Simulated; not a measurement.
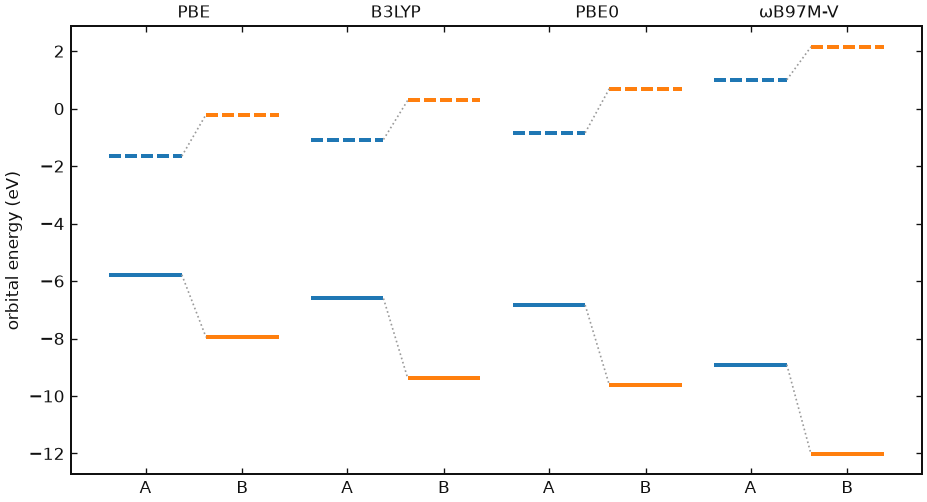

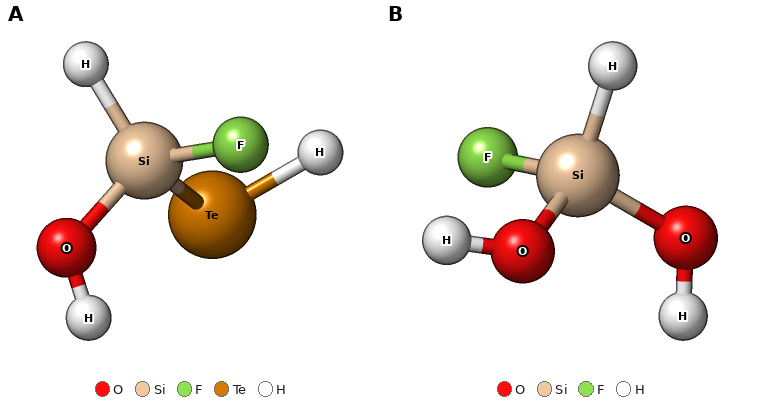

One change: A, SiH₃TeOF (SMILES O[Si@@H](F)[TeH]), becomes B, SiH₃O₂F (SMILES O[SiH](O)F). TeH on Si is replaced by OH. HOMO (solid) and LUMO (dashed) computed in def2-TZVPP at PBE0-D4/def2-TZVP geometries, both minima by their frequencies, gas phase. Empty levels above zero depend strongly on the basis.

**What does the change do to HOMO and LUMO?**

PBE: the HOMO falls by 2.17 eV, the LUMO rises by 1.45 eV, and the separation goes from 4.13 to 7.75 eV. B3LYP: the HOMO falls by 2.78 eV, the LUMO rises by 1.36 eV, and the separation goes from 5.53 to 9.67 eV. PBE0: the HOMO falls by 2.79 eV, the LUMO rises by 1.54 eV, and the separation goes from 5.99 to 10.32 eV. ωB97M-V: the HOMO falls by 3.11 eV, the LUMO rises by 1.15 eV, and the separation goes from 9.91 to 14.18 eV.

**Do the functionals agree on the effect?**

They agree on the direction for both levels; the HOMO shift lies between −3.11 and −2.17 eV and the LUMO shift between 1.15 and 1.54 eV, while the separations themselves differ by up to 6.4 eV between functionals.

Note: core potentials past krypton; spin-orbit coupling is left out, and with Te it can shift these values.
